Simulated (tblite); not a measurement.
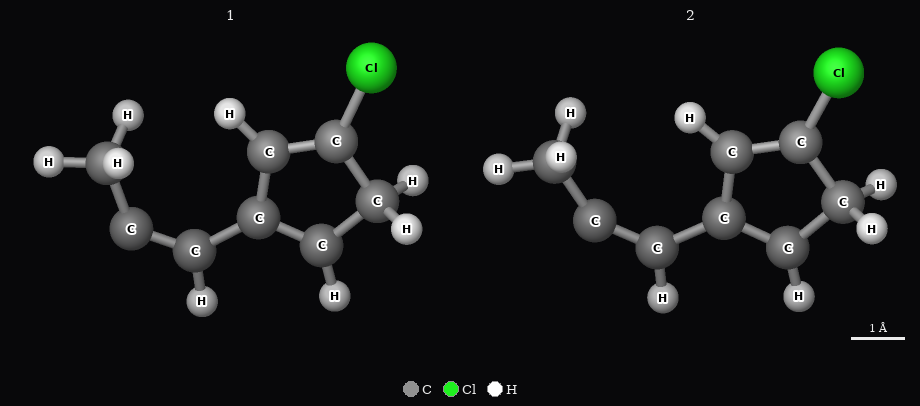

Two geometries of C8H8Cl (multiplicity 2), drawn at one scale. One is the start of a relaxation, the other its converged end. The picture is a ball-and-stick view, seen at a tilt.

Theory: tblite 0.8.0, GFN2-xTB geometry optimisation, gas phase. 

Question: Which of the two is the end point?

Answer: Structure 2 is the relaxed one. Over 46 geometry steps the energy falls by 9.77 kcal/mol. The largest move after the best rigid fit is that of an H atom, 0.35 Å. Largest moves by element: H 0.35 Å, C 0.24 Å, Cl 0.17 Å. Among the contacts that change: C–Cl 1.763 → 1.713 Å, C–H 1.136 → 1.093 Å, C–H 1.106 → 1.074 Å, C–C 1.326 → 1.350 Å. Bond angles that change, for instance: C–C–C 127.5° → 145.7°, C–C–H 120.7° → 126.9°, C–C–C 130.6° → 125.2°. Cost: 0.58 s on 1 thread of Arm Neoverse N1 (shared host).
